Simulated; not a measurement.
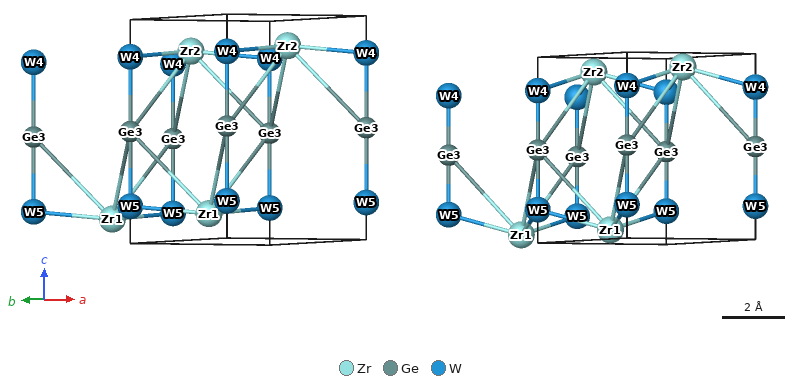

Two geometries of crystalline Zr2GeW2 (a generated structure, set up in P-3m1) (coarse preliminary run), drawn at one scale. One is the start of a relaxation, the other its converged end. The picture is a ball-and-stick view of the cell of the calculation, repeated 1 × 2 × 1 with one cell outlined, seen from a free direction.

These are results of an electronic-structure code, DFT PBE, scalar-relativistic, plane waves, PAW, not measurements. Settings: plane-wave cutoff 420 eV; k-point mesh 6 × 6 × 4; occupations gaussian; smearing width 0.1 eV; no spin polarisation; cell and atoms relaxed; force threshold 0.04 eV/Å; at most 70 steps.

**Which one is relaxed?**

The left one is the relaxed one. The largest moves relative to the cell, 0.46 Å, are those of Zr1 and Zr2. Zr1 goes along +c. By element the largest moves are Zr 0.46 Å, W 0.10 Å. Ge stays in place. The volume changes by +41.7 %, with a = b 4.291 → 4.654 Å (+8.5 %), c 6.064 → 7.304 Å (+20.4 %). Among the contacts that change: Zr1–Zr2 2.600 → 3.272 Å, Zr1–W4 2.888 → 3.439 Å, Ge3–W4 1.942 → 2.440 Å, W4–W5 2.180 → 2.424 Å. Among the angles between lasting bonds that change: Zr2–Zr1–W5 178.1° → 151.1°, Zr2–Zr1–Zr2 111.2° → 90.7°, Zr1–W5–Ge3 105.7° → 95.9°. The space group stays P-3m1 (No. 164). After 10 accepted moves (12 points after the start) the energy has fallen by 10.057 eV per cell of the calculation. Largest force component: 9.4 eV/Å at the start, 0.0048 eV/Å at the end. The pressure goes from 76.46 to 0.01 GPa. The SCF was repeated twice at an unchanged geometry on a basis and grid sized afresh for the cell, which shifted the energy by 69.6 meV per cell of the calculation at most.

Run time: the PBE cell relaxation behind this (5 atoms in its input) took 1.8 min (wall time) on one thread of Arm Neoverse V1, with a peak memory of 0.47 GiB. Launch command: `dft run input.yaml --threads 1 --pin off --max-ram 2560MiB --backend cpu --events-out ev --progress --plain --runs-dir out`. The host was shared with other jobs. The program was a development build.
